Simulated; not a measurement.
# 6-layer 1T-MgBr2 (AA) in a perpendicular field, part 3 of 3

Wanted: the out-of-plane response of the 6-layer 1T-MgBr2 (AA). A positive field points along +c.

Plane-wave DFT, PBE-D3(BJ), built-in PAW.

So far. Step 6 (Atoms held, field 0.2 V/Å): The dipole is 0.363 e·Å, and the gap 2.837 eV.

## Step 7: Single point, field 0.3 V/Å

Contents of input.yaml:

```yaml
crystal:
  lattice:
    - [3.8205276167, 0.0, 0.0]
    - [-1.9102638084, 3.308673972, 0.0]
    - [0.0, 0.0, 52.4508036284]
  atoms:
    - { symbol: Br, position: [0.6666666667, 0.3333333333, 0.1715893633] }
    - { symbol: Mg, position: [0.0, 0.0, 0.2005107269] }
    - { symbol: Br, position: [0.3333333333, 0.6666666667, 0.2293478731] }
    - { symbol: Br, position: [0.6666666667, 0.3333333333, 0.2915651261] }
    - { symbol: Mg, position: [0.0, 0.0, 0.3203786975] }
    - { symbol: Br, position: [0.3333333333, 0.6666666667, 0.3491937178] }
    - { symbol: Br, position: [0.6666666667, 0.3333333333, 0.411308217] }
    - { symbol: Mg, position: [0.0, 0.0, 0.4401195455] }
    - { symbol: Br, position: [0.3333333333, 0.6666666667, 0.4689280301] }
    - { symbol: Br, position: [0.6666666667, 0.3333333333, 0.5310719699] }
    - { symbol: Mg, position: [0.0, 0.0, 0.5598804545] }
    - { symbol: Br, position: [0.3333333333, 0.6666666667, 0.588691783] }
    - { symbol: Br, position: [0.6666666667, 0.3333333333, 0.6508062822] }
    - { symbol: Mg, position: [0.0, 0.0, 0.6796213025] }
    - { symbol: Br, position: [0.3333333333, 0.6666666667, 0.7084348739] }
    - { symbol: Br, position: [0.6666666667, 0.3333333333, 0.7706521269] }
    - { symbol: Mg, position: [0.0, 0.0, 0.7994892731] }
    - { symbol: Br, position: [0.3333333333, 0.6666666667, 0.8284106367] }
kpoints:
  mp_grid: { grid: [12, 12, 1] }
  band_path:
    path: [[0, 0, 0], [0.5, 0, 0], [0.33333333, 0.33333333, 0], [0, 0, 0]]
    npoints: 16
hamiltonian:
  xc: pbe
  dispersion: d3bj
scf:
  occupations: { method: fermi_dirac, width: 0.02585 }
  convergence: { dr2_threshold: 1.0e-10 }
efield:
  axis: 3
  dipole_correction: true
  ramp_position: 0.97
  ramp_width: 0.06
  amplitude: 0.3
output:
  write_potential: true
  write_density: true
  volumetric_format: npy
```

The run is started by

```console
> dft run input.yaml --threads 4 --pin off --max-ram 16384MiB --backend cpu --events-out ev --progress --plain --runs-dir out
```

Numbers of over 12 decimals in the logs are rounded to 6 here.

What it wrote:

```text
[...]
Crystal: 18 atoms, lattice volume = 663.024 Å³
Basis set: ecut = 420 eV, 12943 PW (Γ)
Bands: 90, of which v1, the nominal top of the filled ones, is band 72 counted from 1 (71 counted from 0)
Symmetry: 6 space group operations
k-points: 19 of 144 (time reversal used)
[...]
k-point 0: bands = [... 68 lower, 0.9300, 0.9345, 1.3135, 1.3135, 3.1625, 3.9511, 4.4148, 4.5479, ... 14 higher]
  k-point 1: bands = [... 68 lower, 0.8672, 0.9610, 1.1207, 1.2880, 3.4389, 4.2128, 4.5795, 4.7837, ... 14 higher]
  k-point 2: bands = [... 68 lower, 0.6231, 0.7148, 1.0056, 1.2105, 4.0183, 4.7139, 4.8822, 5.3346, ... 14 higher]
  k-point 18: bands = [... 68 lower, -0.0345, 0.0771, 0.5925, 0.7066, 4.6445, 5.2834, 5.8750, 6.2587, ... 14 higher]
[key lines of the parts left out:]
SCF converged after 11 iterations
Free energy (F): -44972.481542 eV
Fermi energy:    2.257210 eV
Dipole field:    D = 0.148757 V/Å  (p = 0.545061 e·Å, saw-weighted, corrected)
```

Run time: 2 min. Hardware: 4 threads of Arm Neoverse V1, shared host; peak memory 2.4 GiB; 7.8 min of CPU time.

The dipole is 0.545 e·Å, and the gap 1.849 eV.

## Step 8: Response, atoms held

This step: plane-wave DFT, PBE-D3(BJ), built-in PAW; response to a field along the normal, atoms held.

The dipoles give the slope, and the difference of two potentials shows where the field is screened.

This step gave:

| Quantity | Value |
| --- | --- |
| equivalent conductor thickness p/(ε₀AE) | 26.00 Å |
| distance between the outer atoms | 34.45 Å |

The dipole of the cell by applied field:

```
applied field (V/Å)  dipole of the cell (e·Å)
             -0.100                    -0.182
              0.000                    5.5e-7
              0.100                     0.182
              0.200                     0.363
              0.300                     0.545
```

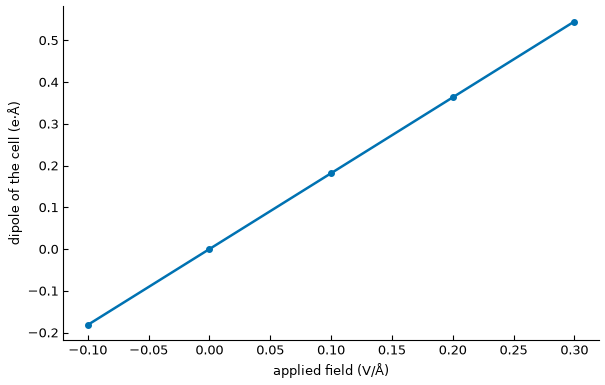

Dipole of the cell, plotted against applied field.

The local field over applied field oscillates, so the rows of the table below give means over windows of 6.27 Å about each position, cut where the curve ends. Its maxima inside the range that stand out by 2 % of the span (Å: value): 13.7: 0.451, 20.0: 0.449, 26.2: 0.450, 32.5: 0.449, 38.9: 0.450. Its minima: 10.5: 0.219, 16.8: 0.219, 23.0: 0.219, 29.4: 0.219, 35.7: 0.219, 42.0: 0.219.

Local field over the applied field, running mean. From the potentials at -0.1 and 0.1 V/Å; running mean over 2.8 Å. Local field over applied field against z; means over each step:

```
z (Å)  local field over applied field
 7.21                           0.670
13.48                           0.313
19.75                           0.313
26.02                           0.313
32.29                           0.313
38.56                           0.313
44.83                           0.599
```

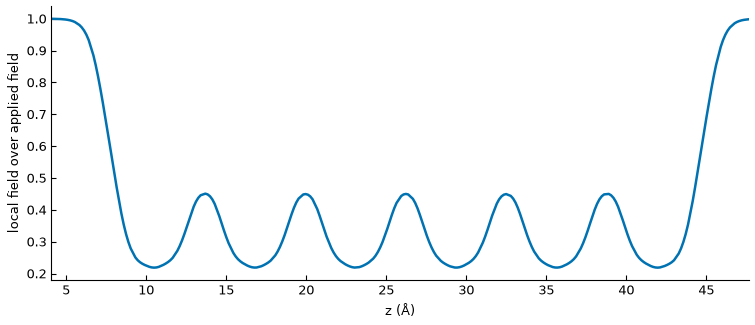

Local field over applied field, plotted against z.

The induced electron density oscillates, so the rows of the table below give means over windows of 3.06 Å about each position, cut where the curve ends. Its maxima inside the range that stand out by 2 % of the span (Å: e/Å³ per V/Å): 8.0: 0.00365, 11.1: 0.00229, 14.3: 0.00308, 17.3: 0.00226, 20.7: 0.00324, 23.6: 0.00225, 27.0: 0.00324, 29.9: 0.00223, 33.2: 0.00323, 36.3: 0.00222, 39.5: 0.00322, 42.5: 0.00230. Its minima: 9.9: -0.00230, 13.0: -0.00322, 16.3: -0.00220, 19.2: -0.00323, 22.6: -0.00223, 25.5: -0.00324, 28.8: -0.00225, 31.6: -0.00306, 35.1: -0.00226, 38.0: -0.00325, 41.2: -0.00208, 44.4: -0.00365.

Electrons, planar mean, per unit field. Table of induced electron density by z; means over each step:

```
z (Å)  induced electron density (e/Å³ per V/Å)
 5.61                                   1.8e-4
 8.67                                  0.00101
11.73                                  -5.0e-4
14.79                                   6.1e-4
17.85                                  -4.6e-4
20.91                                   5.8e-4
23.97                                  -4.2e-4
27.03                                   5.2e-4
30.09                                  -3.6e-4
33.15                                   4.2e-4
36.21                                  -2.8e-4
39.27                                   3.0e-4
42.33                                  -1.6e-4
45.39                                 -0.00144
```

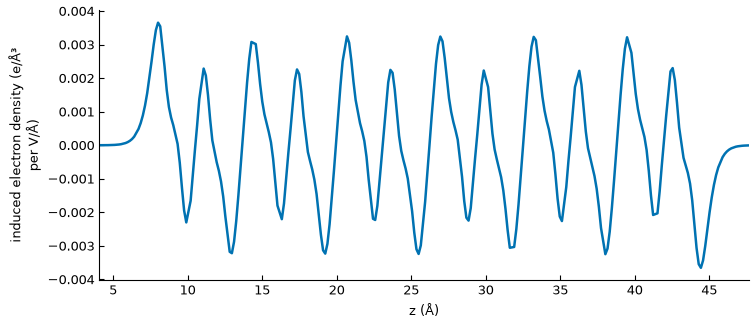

Induced electron density, plotted against z.

The smaller of the gaps on the path and on the k-mesh, counted as 0 under 0.03 eV; in a wide-gap layer a fall can come from a state in the tilted vacuum. Table of gap by applied field:

```
applied field (V/Å)  gap (eV)
             -0.100      3.78
              0.000      4.47
              0.100      3.78
              0.200      2.84
              0.300      1.85
```

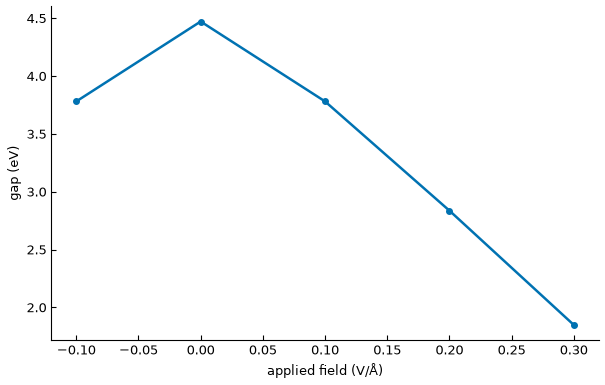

Gap against applied field.

By hand: between -0.1 and 0.1 V/Å the dipole changes by 0.3633 e·Å, a slope of 1.816 e·Å²/V. A perfect conductor of thickness t has p = ε₀AEt, so t = 180.95 × 1.816 / 12.641 = 26.00 Å (e/ε₀ = 180.95 V·Å, A in Å²).

The induced dipole is that of a conductor 26.00 Å thick.

## Step 9: What came out

```
gap without field                          : 4.47 eV
ionisation energy, upper face              : 7.24 eV
electron affinity, upper face              : 2.77 eV
equivalent conductor thickness, atoms held : 26.0 Å
```

**Reading.** The induced dipole equals that of a perfect conductor 26.00 Å thick, while the outer atoms lie 34.45 Å apart; an out-of-plane ε follows only once a thickness t is chosen, by 1 − 1/ε = 26.00 Å / t. The gap goes from 4.47 eV to 1.85 eV at 0.3 V/Å. In a field the lowest empty level of a wide-gap layer can be a state in the vacuum, whose place depends on the cell. With the field reversed the gap is 3.78 eV at -0.1 V/Å. Semilocal functionals give gaps that are too small, and excitons are not included. Atoms moved by up to 1.8 Å in the relaxation, so the end structure is to be read from its coordinates and not from the name. Spin-orbit coupling is left out.

[Logs are printed without paths, hosts, clocks, repeated set-up lines and the standing remarks that a program may print on its own settings, such as how far it seeks lower states.]

[Hosts, paths, dates, database ids (printed as entryN), source tags and the programs' standing remarks are cut or masked in the printed files.]

[Maps of the electrostatic potential energy from the program leave out the sawtooth potential of an applied field or a dipole correction, so their vacuum need not be flat; planar profiles and work functions include it.]
